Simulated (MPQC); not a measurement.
# B3PW91/3-21G run of [CF3]− (SMILES F[C-](F)F)

Aim: the energy change on altering one bond length of [CF3]− at B3PW91/3-21G, from 2 runs. 

The calculation is run with MPQC 2.3.1.

3 further runs of the same task are left out: 3 set aside as unsound or not needed.

### Step 1. The structure to begin with

[CF3]−: 4 atoms, total charge -1, spin state singlet. As SMILES, `F[C-](F)F`. The shape is that of a PBE0-D4/def2-TZVPD optimisation.

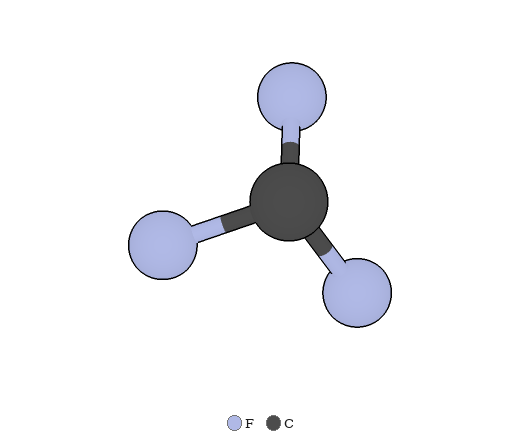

The structure, seen from a chosen angle (fluorine light blue, carbon dark grey).

### Step 2. The energy at B3PW91/3-21G

input.in reads:

```
% emacs should use -*- KeyVal -*- mode
molecule<Molecule>: (
    symmetry = auto
    unit = bohr
    { atoms geometry } = {
        F  [ -2.30943430     0.07332137     0.62720010 ]
        C  [ -0.12604473    -0.18991748    -0.90990313 ]
        F  [ 1.26649445    -1.95473270     0.55501256 ]
        F  [ 1.16917355     2.07132881    -0.27249851 ]
    }
)
basis<GaussianBasisSet>: (
    name = "3-21G"
    molecule = $:molecule
    basisdir = "."
    puream = no
)
mpqc: (
    checkpoint = no
    savestate = no
    restart = no
    do_energy = yes
    do_gradient = no
    optimize = no
    mole<CLKS>: (
        molecule = $:molecule
        basis = $:basis
        total_charge = -1
        memory = 1000000000
        print_evals = yes
        print_npa = yes
        maxiter = 80
        functional<StdDenFunctional>: ( name = "B3PW91" )
        integrator<RadialAngularIntegrator>: ( grid = xfine )
        guess_wavefunction<ExtendedHuckelWfn>: (
            molecule = $:molecule
            total_charge = -1
            multiplicity = 1
            basis<GaussianBasisSet>: (
                name = "STO-3G"
                molecule = $:molecule
            )
        )
    )
)
```

The basis set 3-21G is read from a file made from the Basis Set Exchange's data (not shown).

Started as:

```console
$ mpqc input.in > input.out
```

The program printed:

```text
MPQC: Massively Parallel Quantum Chemistry
[...]
  CLSCF::init: total charge = -1
[...]
  nbasis = 36
[...]
  Integrated electron density error = 0.000795107784
  iter     1 energy = -332.5374104867 delta = 2.22949e-01
  Integrated electron density error = 0.000023463587
  iter     2 energy = -335.2933029246 delta = 9.22075e-02
[...]
  Integrated electron density error = 0.000001429845
  iter     7 energy = -335.6150444552 delta = 3.69057e-05
  Integrated electron density error = 0.000001429859
  iter     8 energy = -335.6150444607 delta = 4.85307e-06
  Integrated electron density error = 0.000001429848
  iter     9 energy = -335.6150444614 delta = 4.13154e-06
  Integrated electron density error = 0.000001429858
  iter    10 energy = -335.6150444645 delta = 2.14836e-06
[...]
  LUMO is    18   A =   0.450929
  total scf energy = -335.6150444645
Value of the MolecularEnergy: -335.6150444645
[...]
        symmetry = c1
[...]
```

It took 2.5 s on 1 thread of Arm Neoverse V2, shared host; peak memory 0.081 GiB.

### Step 3. The distorted shape, same level

job.in reads:

```
% CF3
molecule<Molecule>: (
  symmetry = auto
  unit = bohr
  { atoms geometry } = {
    F  [ -2.24470551   0.18632700   0.65905332 ]
    C  [ -0.06131594  -0.07691185  -0.87804991 ]
    F  [ 1.33122324  -1.84172708   0.58686579 ]
    F  [ 1.16917355   2.07132881  -0.27249851 ]
  }
)
basis<GaussianBasisSet>: (
  name = "3-21G"
  molecule = $:molecule
  basisdir = "."
  puream = no
)
mpqc: (
  checkpoint = no
  savestate = no
  restart = no
  do_energy = yes
  do_gradient = no
  optimize = no
  mole<CLKS>: (
    molecule = $:molecule
    basis = $:basis
    total_charge = -1
    memory = 1000000000
    print_evals = yes
    print_npa = yes
    maxiter = 80
    functional<StdDenFunctional>: ( name = "B3PW91" )
    integrator<RadialAngularIntegrator>: ( grid = xfine )
    guess_wavefunction<ExtendedHuckelWfn>: (
      molecule = $:molecule
      total_charge = -1
      multiplicity = 1
      basis<GaussianBasisSet>: (
        name = "STO-3G"
        molecule = $:molecule
      )
    )
  )
)
```

The basis set 3-21G is read from a file made from the Basis Set Exchange's data (not shown).

Started as:

```console
$ mpqc job.in > job.out
```

The program printed:

```text
MPQC: Massively Parallel Quantum Chemistry
[...]
  CLSCF::init: total charge = -1
[...]
  nbasis = 36
[...]
  Integrated electron density error = -0.002470608838
  iter     1 energy = -332.6844546814 delta = 2.23237e-01
  Integrated electron density error = -0.000001044490
  iter     2 energy = -335.3107348998 delta = 9.16536e-02
[...]
  Integrated electron density error = 0.000003963005
  iter     6 energy = -335.6076529987 delta = 9.14392e-04
  Integrated electron density error = 0.000012768686
  iter     7 energy = -335.6076484417 delta = 1.75672e-04
  Integrated electron density error = 0.000012771241
  iter     8 energy = -335.6076486371 delta = 2.27031e-05
  Integrated electron density error = 0.000000408781
  iter     9 energy = -335.6076384251 delta = 1.74483e-06
[...]
  LUMO is    18   A =   0.460536
  total scf energy = -335.6076384251
Value of the MolecularEnergy: -335.6076384251
[...]
        symmetry = c1
[...]
```

Wall time 1.5 s (1 thread of Arm Neoverse V2, shared host); peak memory 0.22 GiB.

### Step 4. What came out

Level: B3PW91/3-21G.

| quantity | value |
| --- | --- |
| first shape: total energy | -335.61504 Eh |
| first shape: HOMO energy | 2.44 eV |
| first shape: LUMO energy | 12.27 eV |
| first shape: HOMO–LUMO gap (to an unbound level, set by the basis) | 9.83 eV |
| distorted shape: total energy | -335.60764 Eh |
| distorted shape: HOMO energy | 2.71 eV |
| distorted shape: LUMO energy | 12.53 eV |
| distorted shape: HOMO–LUMO gap (to an unbound level, set by the basis) | 9.82 eV |
| energy change with the C2–F4 bond shortened from 1.420 to 1.349 Å | 0.202 eV |

What this shows: With the C2–F4 bond shortened from 1.420 to 1.349 Å the energy rises by 0.20 eV (19.4 kJ/mol). The first shape isn't relaxed at this level, so the change isn't measured from a minimum. The HOMO (first shape) lies at positive energy, 2.44 eV; only total energies tell whether the electron is bound. The HOMO (distorted shape) lies at positive energy, 2.71 eV; only total energies tell whether the electron is bound.
